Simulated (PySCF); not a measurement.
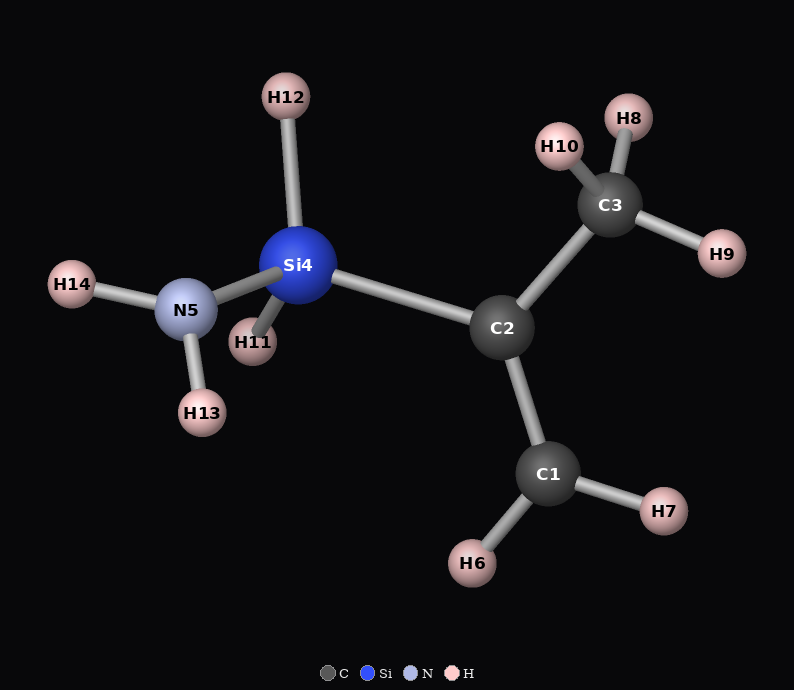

The computed structure is the end point of a GFN2-xTB optimisation. No frequency run is at hand to confirm it as a minimum. Method: B3LYP/pcJ-1 indirect spin-spin coupling, non-relativistic, gas phase (PySCF 2.14.0). Isotopes: 13C, 1H, 15N, 29Si.

Give the spin–spin coupling constants of these pairs, with the number of bonds between them: Si4/H12, Si4/N5, Si4/H11, N5/H13, C1/Si4, C3/Si4, Si4/H14, N5/H12, N5/H11, C1/N5, Si4/H7, Si4/H8.

```csv
pair,bonds apart,J (Hz)
"Si4, H12",1,−220.9
"Si4, N5",1,10.9
"Si4, H11",1,−210.1
"N5, H13",1,−77.2
"C1, Si4",2,−6.7
"C3, Si4",2,−7.6
"Si4, H14",2,−1.2
"N5, H12",2,−9.0
"N5, H11",2,−1.6
"C1, N5",3,−0.6
"Si4, H7",3,−17.6
"Si4, H8",3,−3.0
```

The geometry is semi-empirical. Around Si such bond lengths and angles can be off by a tenth of an ångström or more and by several degrees, and values that hang on the shape move with them.

The B3LYP/pcJ-1 indirect spin-spin coupling run behind this (14 atoms in its input) needed 30 s (wall time) on one thread of Arm Neoverse V2, with a peak memory of 0.95 GiB. The host was shared, so the time is rough.
